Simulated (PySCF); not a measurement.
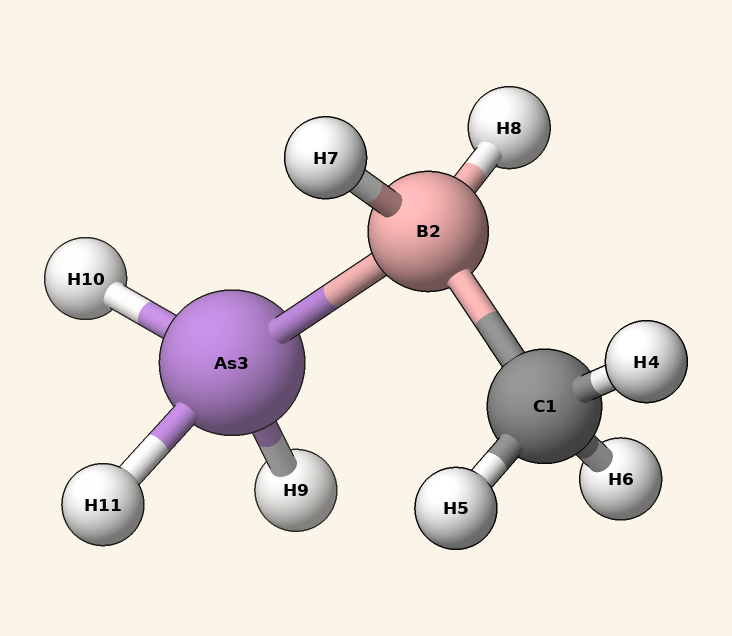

The computed structure is the end point of a GFN2-xTB optimisation. No frequency run is at hand to confirm it as a minimum. Method: delta-SCF UKS SCAN, pcX-2 on the ionised atom, pcseg-1 elsewhere, spin-free X2C (PySCF 2.14.0).

Give the core-electron binding energies (to vacuum) of C1 1s, B2 1s.

```json
{"atom": "C1", "level": "1s", "binding energy (eV)": "289.4"}
{"atom": "B2", "level": "1s", "binding energy (eV)": "194.2"}
```

The geometry is semi-empirical. Around As, B such bond lengths and angles can be off by a tenth of an ångström or more and by several degrees, and values that hang on the shape move with them.

Timing: the PySCF run behind this (11 atoms in its input) took 10 s (wall time) on one thread (processor not recorded).
